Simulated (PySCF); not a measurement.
C4H12GeOSi (SMILES [SiH3][O][GeH]1[CH2]CC[CH2]1)

```yaml
atoms:
  - { symbol: Si, position_ang: [3.3109, 0.3714, -0.4333] }
  - { symbol: O, position_ang: [1.8020, 0.5865, 0.2005] }
  - { symbol: Ge, position_ang: [0.4293, -0.4297, 0.7337] }
  - { symbol: C, position_ang: [-1.0080, 0.7467, 1.3447] }
  - { symbol: C, position_ang: [-1.9308, 0.8085, 0.1198] }
  - { symbol: C, position_ang: [-1.9921, -0.5681, -0.5577] }
  - { symbol: C, position_ang: [-0.5731, -1.0939, -0.8181] }
  - { symbol: H, position_ang: [3.9728, 1.7029, -0.5558] }
  - { symbol: H, position_ang: [4.1501, -0.5079, 0.4434] }
  - { symbol: H, position_ang: [3.2497, -0.2618, -1.7904] }
  - { symbol: H, position_ang: [0.9963, -1.4625, 1.7293] }
  - { symbol: H, position_ang: [-1.5191, 0.2903, 2.2083] }
  - { symbol: H, position_ang: [-0.6303, 1.7303, 1.6582] }
  - { symbol: H, position_ang: [-1.5315, 1.5447, -0.5999] }
  - { symbol: H, position_ang: [-2.9424, 1.1539, 0.3886] }
  - { symbol: H, position_ang: [-2.5242, -1.2677, 0.1119] }
  - { symbol: H, position_ang: [-2.5844, -0.5215, -1.4862] }
  - { symbol: H, position_ang: [-0.1313, -0.6247, -1.7129] }
  - { symbol: H, position_ang: [-0.5340, -2.1832, -0.9594] }
```

Geometry: PBE0-D3(BJ)/def2-SVP.

Method: PySCF, CAM-B3LYP/def2-SVPD, SCF density, gas phase.

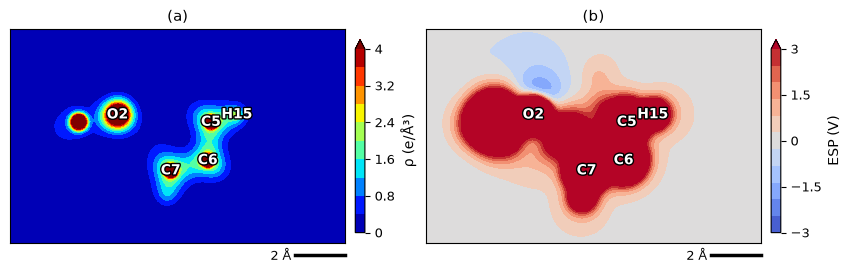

Figure 1. (a) total electron density; (b) molecular electrostatic potential on the plane of atoms C5, C6 and C7.

**Interpret the plot.**

- The section cuts through O, C and H sites.
- C–C (1.54 Å): ρ is about 1.6 e/Å³ halfway.
- C–H (1.10 Å): ρ is about 1.9 e/Å³ halfway.
- In this plane, outside the dense part of the molecule, the potential is most negative (−1.6 V) near O2.

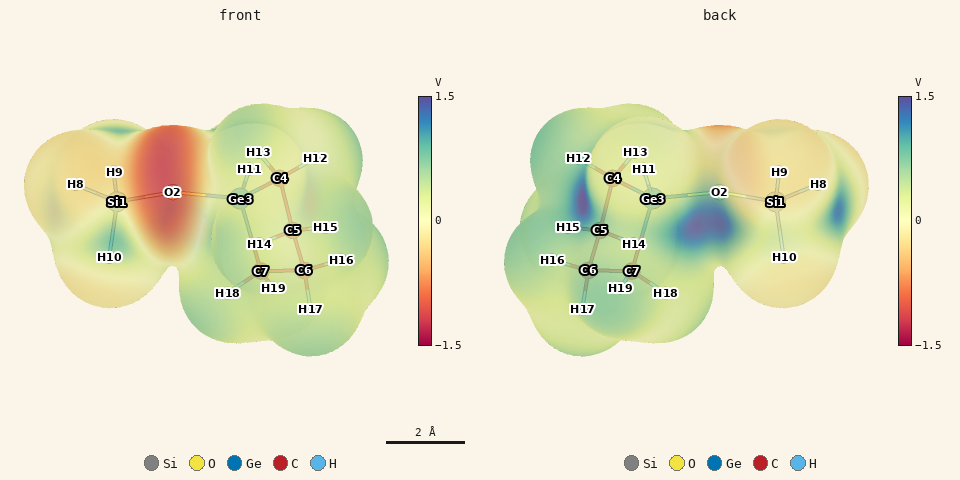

Figure 2. The electrostatic potential painted on the density surface at 0.002 e/bohr³, seen from the front and from behind; the colour scale runs from red (negative) to blue (positive).

**Describe the electrostatic potential map.**

The most negative region (about −1.2 V, or −28 kcal/mol for a unit charge) lies over O2, the most positive (about +1.4 V, or +32 kcal/mol for a unit charge) over Si1 and Ge3. O2 is a likely acceptor of a hydrogen bond.

**How polar is the molecule by this calculation?**

Its dipole moment is 1.80 D.

Run time: the TDDFT CAM-B3LYP/def2-SVPD run behind this (19 atoms in its input) needed 3.6 min on one thread of Arm Neoverse V2, with a peak memory of 1.5 GiB. The host was shared with other jobs.
